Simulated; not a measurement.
BrF$_{3}$Sn (SMILES [F][Sn]([F])([F])[Br])

Input file:

```
crystal:
  periodic: [false, false, false]
  atoms:
    - {symbol: F, position_ang: [-0.940364, -0.486159, 1.573639]}
    - {symbol: Sn, position_ang: [0.012695, -0.066265, 0.003603]}
    - {symbol: F, position_ang: [1.784710, -0.642587, 0.281828]}
    - {symbol: F, position_ang: [-0.696621, -1.153891, -1.361511]}
    - {symbol: Br, position_ang: [-0.110620, 2.275202, -0.539057]}
basis:
  gaussian: {orbitals: def2-TZVPP}
hamiltonian: {xc: pbe0, dispersion: d4}
output: {orbitals: {seedname: orbitals}}
```

Launched as:

```sh
dft run in.yaml --threads 4 --pin off --events-out ev --progress --plain --max-ram 10444MiB
```

Geometry: PBE0-D4/def2-TZVP; core potentials replace the inner electrons of Sn.

Computed with RKS PBE0-D4/def2-TZVPP.

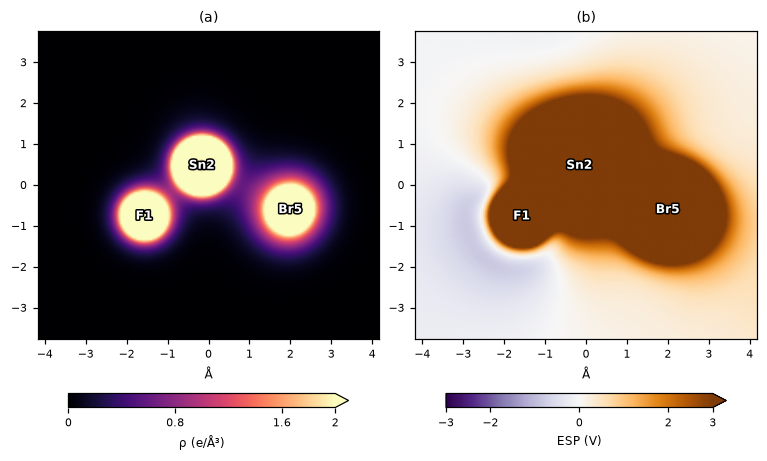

Figure 1. (a) electron density; (b) electrostatic potential on the plane of atoms F1, Sn2 and Br5.

**Read the bonding off the picture.**

- The section cuts through F, Sn and Br sites.
- Sn–F (1.88 Å): the density is about 0.93 e/Å³ at the midpoint.
- Sn–Br (2.41 Å): the density is about 0.62 e/Å³ at the midpoint.
- In this plane, outside the dense part of the molecule, the potential is most negative (−0.8 V) near F1.

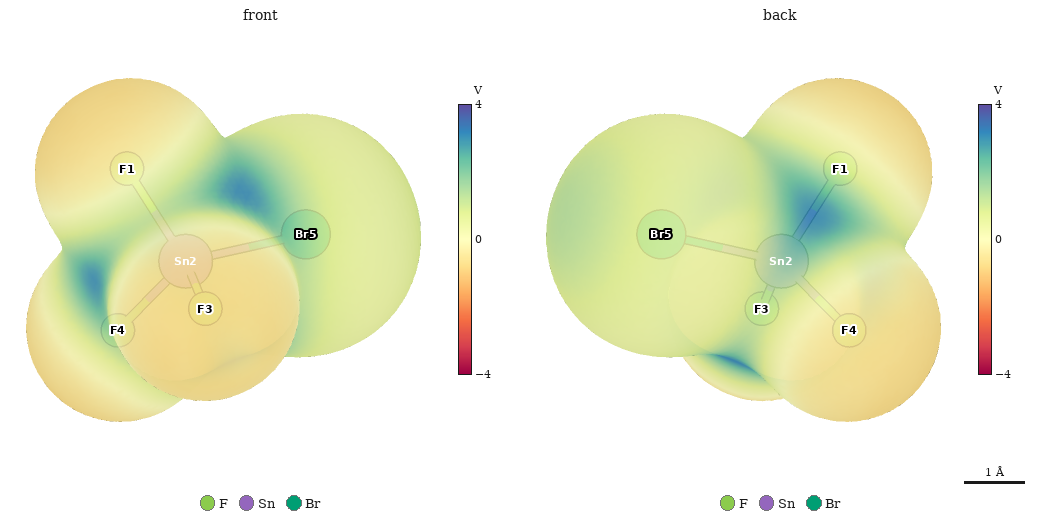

Figure 2. The electrostatic potential painted on the density surface at 0.002 e/bohr³, seen from the front and from behind; the colour scale runs from red (negative) to blue (positive).

**Where is the surface potential most negative and most positive?**

The most negative region (about −0.8 V, or −18 kcal/mol for a unit charge) lies over F1, F3 and F4, the most positive (about +3.1 V, or +71 kcal/mol for a unit charge) over Sn2. Br5 shows a σ-hole: about +1.4 V, or +32 kcal/mol for a unit charge at the tip opposite its bond, against about +0.4 V, or +9 kcal/mol for a unit charge on its flanks.

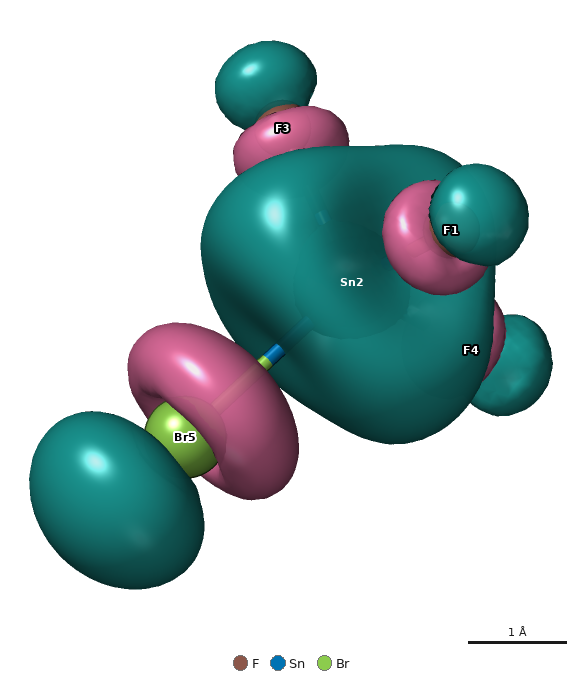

Figure 3. One frontier orbital at ±0.1 Å⁻³ᐟ² (teal and pink are the two phases), seen at an oblique angle.

**Which orbital is it: HOMO or LUMO?**

The LUMO, at −3.44 eV. By Hirshfeld shares it lies mainly on Sn2 (about 45 %), Br5 (about 25 %), F3 (about 10 %), F1 (about 10 %) and F4 (about 10 %).

Run time: a run of the PBE0-D4/def2-TZVPP single point behind this (5 atoms in its input) took 2.8 s on 4 threads of Arm Neoverse V1. The host was shared with other jobs. The program was a development build.
